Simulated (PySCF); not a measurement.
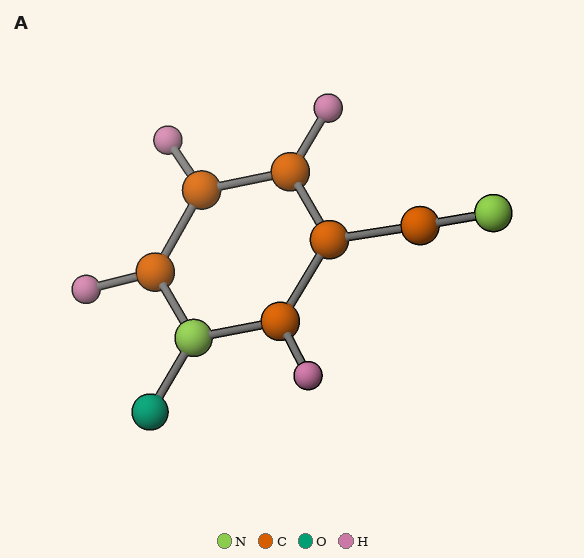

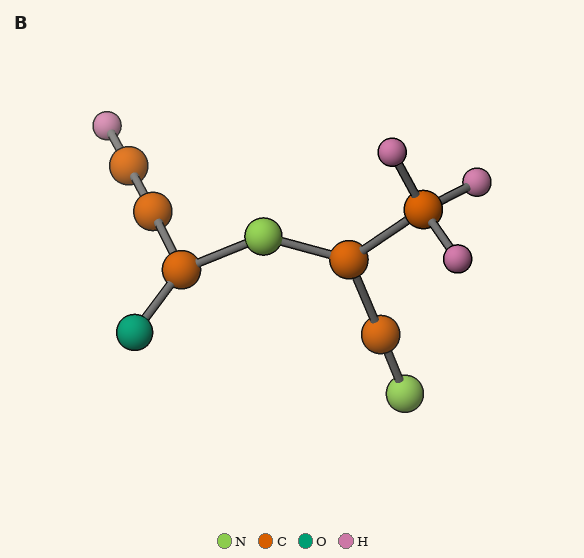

2 stationary structures of one formula. Geometries: GFN2-xTB. Electronic energies: PBE0/pcSseg-1 (PySCF 2.14.0), without zero-point energy. No frequency run is at hand to confirm each as a minimum.

> Are they conformers, stereoisomers or constitutional isomers?

They are constitutional isomers of C6H4N2O: A `N#Cc1ccc[n+]([O-])c1`, B `C#CC(=O)/N=C(/C)C#N`.

> Which structure is the most stable?

A is lowest; B lies 25.4 kcal/mol above it.

Of two timed runs behind this (PBE0/pcSseg-1 NMR shielding; inputs of 13 atoms), the shorter needed 22 s of wall time and the longer 50 s, on one thread of Arm Neoverse N1 or Arm Neoverse V2. The hosts were shared, so the times are rough.
